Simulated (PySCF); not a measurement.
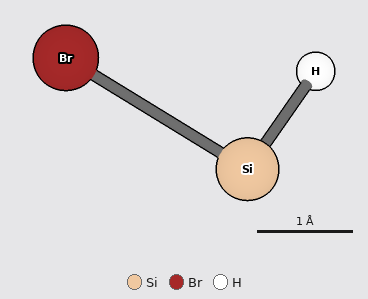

*The input geometry (ball-and-stick view, seen at a tilt).*

## Localise calculation of SiHBr

SiHBr, SMILES [SiH]Br, computed with BHLYP/6-31G**, RKS (PySCF 2.14.0).

The geometry comes from this level: PBE0-D4/def2-TZVP.

### Log
```
converged SCF energy = -2863.89835978377
E(BHLYP) = -2863.898359784
orbital  centre (A)  spread (bohr^2)
  1    1.3411    0.4015    0.7816    0.4285
  2    1.3410    0.4015    0.7815    0.4280
  3    1.3408    0.4016    0.7814    0.4281
  4    1.3409    0.4015    0.7813    0.4277
  5    1.3412    0.4016    0.7814    0.4281
  6    1.6588    0.3560    0.9532    3.2483
  7   -0.6976   -0.6273   -0.4474    3.7675
  8    0.6688    0.4416    0.4129    4.6477
  9    1.1768    0.4106    0.6913    6.3198
 10    1.3128    0.4272    0.7683    5.4320
 11   -0.9056    0.9816   -0.4074    5.1945
```

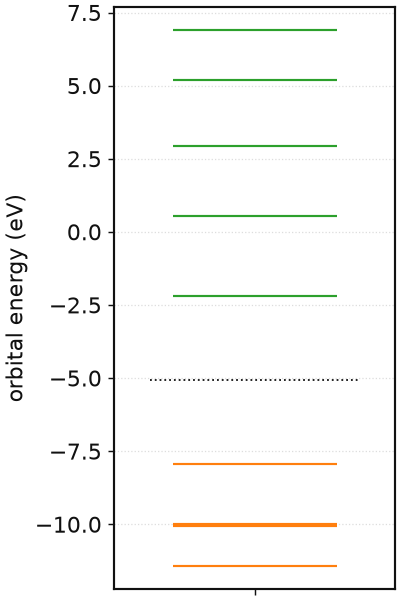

*Orbital energies near the frontier; the dotted line parts filled from empty levels, and levels within 0.02 eV of each other stand side by side.*

Highest filled −7.95 eV, lowest empty −2.20 eV, 5.75 eV apart.

The run was set up as follows.

### Input (run.py)
```python
# [SiH]Br
import numpy
from pyscf import gto, dft, lo

mol = gto.M(
    atom='start.xyz',
    max_memory=1860,
    basis='6-31g**',
    verbose=3,
)

calc0 = dft.RKS(mol)
calc0.xc = 'bhandhlyp'
calc0.kernel()

e_final = calc0.e_tot
print('E(%s) = %.9f' % ('BHLYP', e_final))
occ = calc0.mo_coeff[:, 14:mol.nelec[0]]
loc = lo.PM(mol, occ).kernel()
r1 = numpy.einsum('xij,ip,jp->px', mol.intor('int1e_r'), loc, loc)
spread = numpy.einsum('ij,ip,jp->p', mol.intor('int1e_r2'), loc, loc) - (r1 ** 2).sum(1)
centres = r1 * 0.529177
print('orbital  centre (A)  spread (bohr^2)')
for i, (c, s) in enumerate(zip(centres, spread), 1):
    print('%3d %9.4f %9.4f %9.4f %9.4f' % (i, *c, s))
```

### File start.xyz
```
3

Si    -0.624700     0.521900    -0.296100
Br     1.340900     0.401500     0.781400
H     -0.727100    -0.988300    -0.498600
```

Launched with:
```bash
OMP_NUM_THREADS=1 python run.py
```

### Results in brief

- outcome: converged
- total energy: −2863.898360 hartree
- basis functions: 55
- HOMO: −7.95 eV
- LUMO: −2.20 eV
- dipole moment: 1.52 D
- hardware: 1 thread of Arm Neoverse V1, 24 GiB of memory available, shared host
- wall time: 3.3 s
- peak memory: 0.23 GiB

Settings noted for this run: tied set to false; basis set to 6-31G** (from cc-pVTZ).
